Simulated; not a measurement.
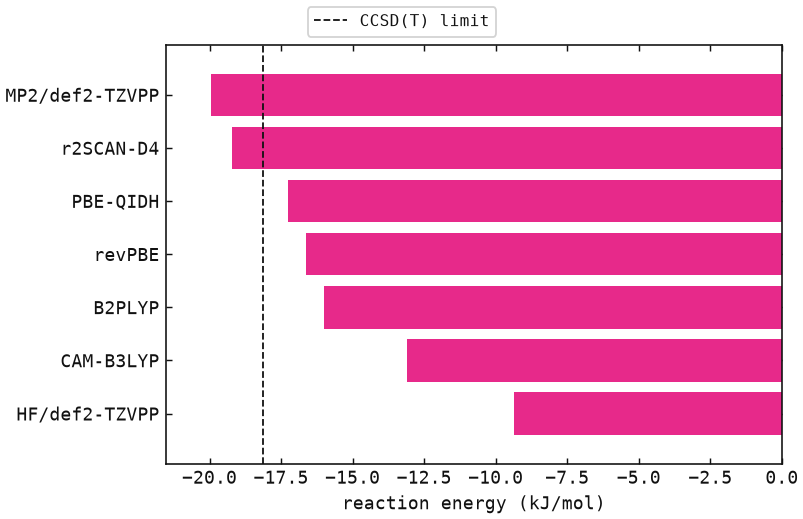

Electronic reaction energy of CH₅B₂F (BB(C)F) + CH₅B (BC) → CH₆B₃F (BCB(B)F) + CH₄ (C) (SMILES in brackets) at several levels (functionals in def2-TZVPP unless a basis is named), isolated molecules at PBE0-D4 triple-zeta geometries, minima by their frequencies, no zero-point or thermal terms. The line is frozen-core CCSD(T) at the basis limit (MP2 extrapolated from triple and quadruple zeta, plus CCSD(T) less MP2 in a smaller set). PBE-QIDH and B2PLYP hold a correlation term that converges slowly with the basis, so part of the distance to the limit is basis error. No dispersion term is added to PBE-QIDH, revPBE, B2PLYP and CAM-B3LYP. The distance of MP2/def2-TZVPP to the limit includes basis error.

**What do zero-point energy and temperature add?**

Zero-point change 1.8 kJ/mol; at 298.15 K and 1 bar the CCSD(T) limit plus thermal terms gives an enthalpy of reaction of −15.5 and a free energy of −6.1 kJ/mol (harmonic PBE0-D4 modes, ideal gas).

**Which level comes closest to the line (CCSD(T) limit), and which misses most?**

Closest PBE-QIDH (−17.3 kJ/mol), against −18.1 kJ/mol; farthest HF/def2-TZVPP (−9.4 kJ/mol).

Known limits of this run: one conformer of each flexible molecule.
